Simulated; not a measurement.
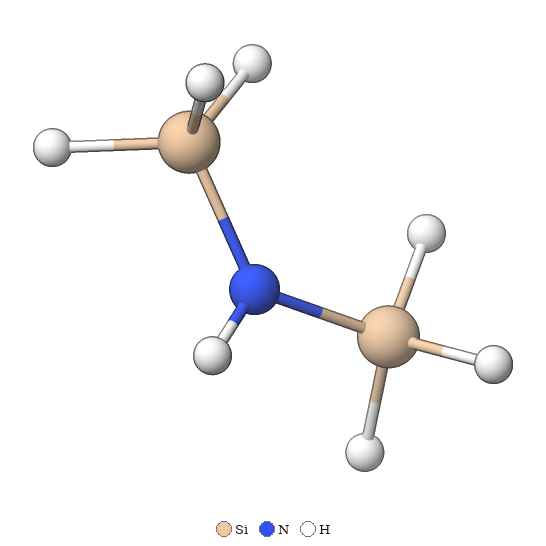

Rendered structure (ball-and-stick style). Every bond is drawn as one stick, whatever its order.

The computed structure is the end point of a PBE0-D4/def2-TZVP optimisation. No frequency run is at hand to confirm it as a minimum.

Describe the molecule.

The molecule is H₇NSi₂. This geometry has Cs symmetry. Coordination: 2 Si tetrahedral; 1 N trigonal planar.

The parts below concern this one geometry. Atoms keep their numbers from picture to picture.

### Dipole moment

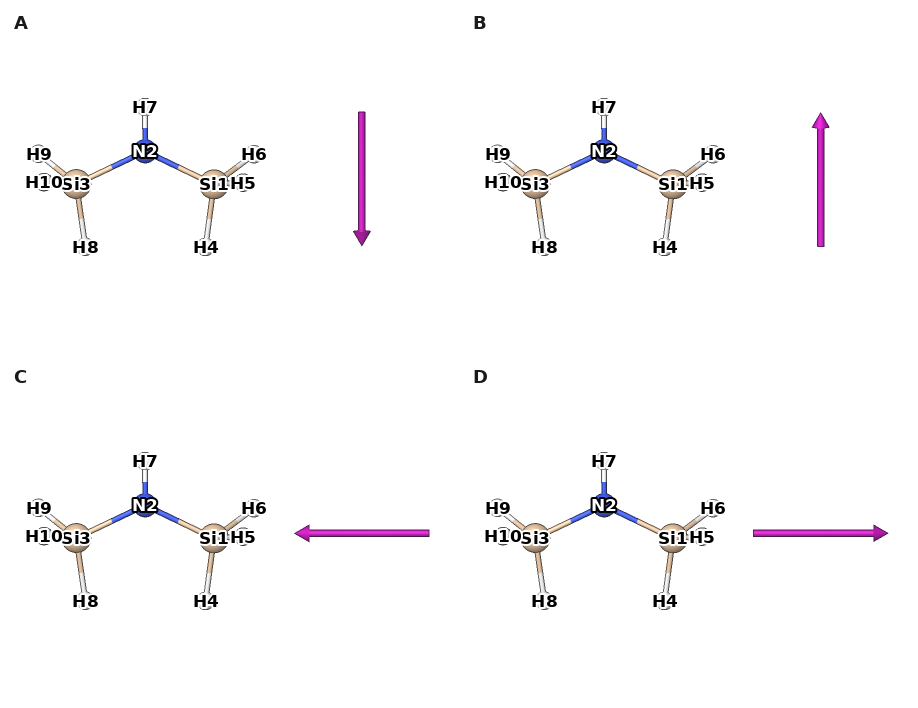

The same molecule four times, each with an arrow. No frequency run is at hand to confirm it as a minimum. Properties computed with RKS PBE0-D4/def2-TZVP.

Which arrow points along the dipole moment, from the negative to the positive end?

B. The dipole moment is 0.95 D; it points from the side of H4, H8 to the side of H7 (the outermost atoms at the two ends).

### Electronic properties

No frequency run is at hand to confirm it as a minimum. Method: RKS PBE0-D4/def2-TZVPP.

Give the LUMO energy (Kohn–Sham orbital) at this level.

−0.08 eV.

Give the HOMO energy (Kohn–Sham orbital) at this level.

−7.52 eV.

What is the dispersion correction?

−15.8 kJ/mol.

### Charges

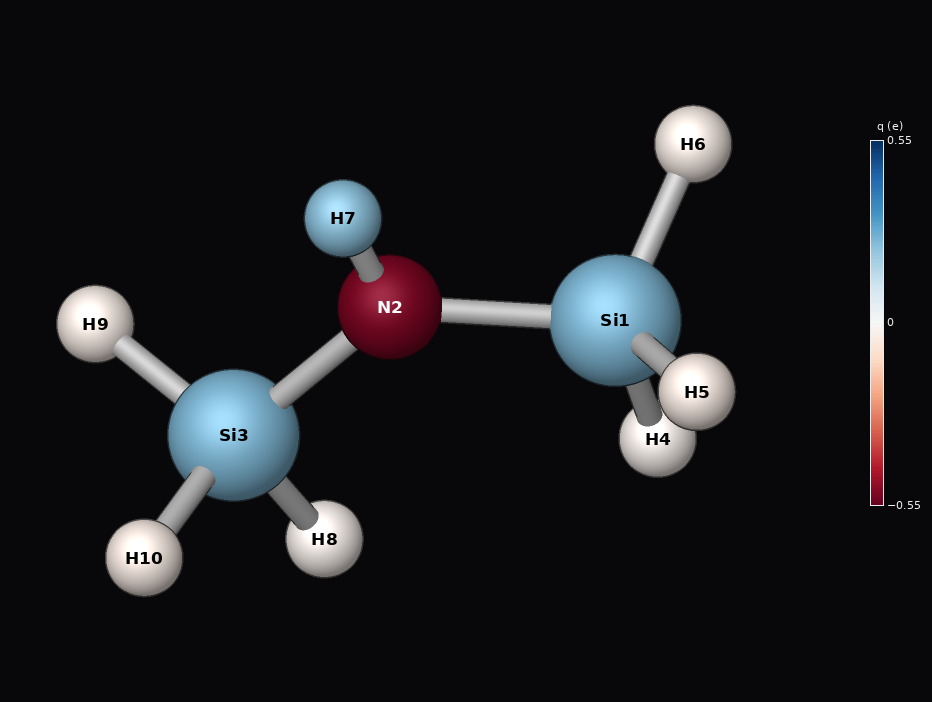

Atoms are coloured by their Mulliken charges. No frequency run is at hand to confirm it as a minimum. Method: RKS PBE0-D4/def2-TZVP.

Which atom carries the highest charge (most positive or least negative)?

Si1, Si3 (0.24 e).

And the lowest?

N2 (−0.52 e).

Give the Mulliken charges atom by atom.

| atom | value (e) |
| --- | --- |
| Si1 | 0.24 |
| N2 | −0.52 |
| Si3 | 0.24 |
| H4 | −0.02 |
| H5 | −0.04 |
| H6 | −0.04 |
| H7 | 0.22 |
| H8 | −0.02 |
| H9 | −0.04 |
| H10 | −0.04 |

Mulliken values depend strongly on the basis set and can even reverse the polarity of a bond.

Wall times with 10 atoms in the input: PBE0-D4/def2-TZVPP, 3.9 s; PBE0-D4/def2-TZVP, 18 s. They ran on 2 threads of Arm Neoverse V1. Launch command: `dft run in.yaml --threads 2 --pin off --events-out ev --progress --plain --max-ram 4352MiB`. Each time covers all that its run computed. The hosts were shared, so the times are rough. The program was a development build.
